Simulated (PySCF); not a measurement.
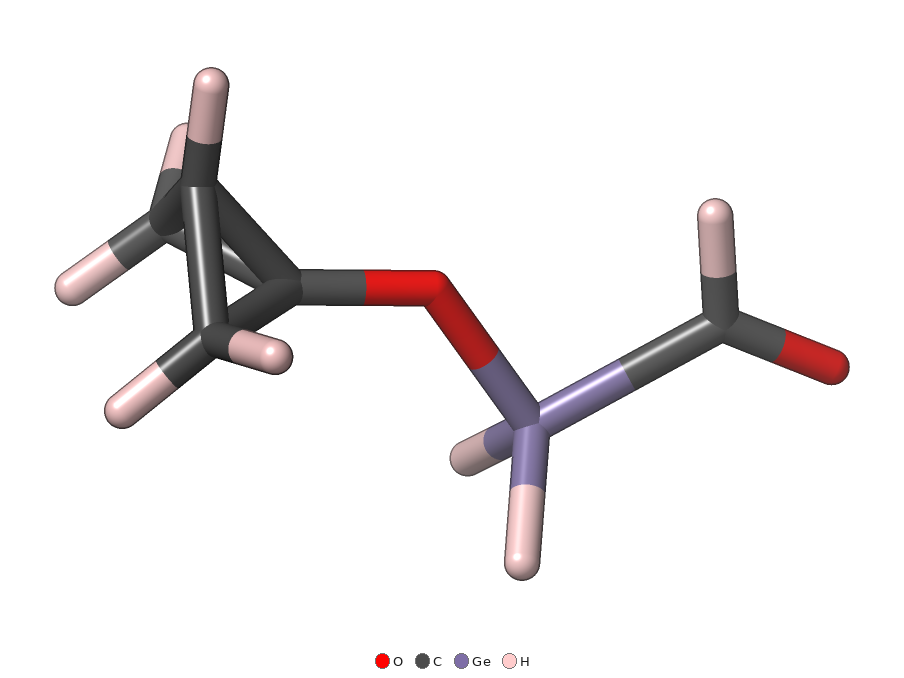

The computed structure is the end point of a GFN2-xTB optimisation. No frequency run is at hand to confirm it as a minimum. Method: PBE0/def2-SVPD, gas phase (PySCF 2.14.0). Excitations: vertical, linear response.

Computed properties:

The species is C₅H₈GeO₂ (`O=[CH][GeH2][O][C@]12C[C@H]1C2`).
- dipole moment: 1.54 D
- HOMO energy (Kohn–Sham orbital): −6.73 eV
- LUMO energy (Kohn–Sham orbital): −1.82 eV
- HOMO–LUMO gap: 4.90 eV
- mean static polarisability: 92.9 bohr³
- lowest vertical singlet excitation: 3.36 eV
- its oscillator strength: 0.001
- brightest of the 8 lowest singlets: 6.34 eV
- its oscillator strength: 0.06

The geometry is semi-empirical. Around Ge such bond lengths and angles can be off by a tenth of an ångström or more and by several degrees, and values that hang on the shape move with them.

Cost: the TDDFT PBE0/def2-SVPD run behind this (16 atoms in its input) took 27 s (wall time) on one thread of AMD EPYC 9R45, with a peak memory of 0.99 GiB. The host was shared with other jobs.
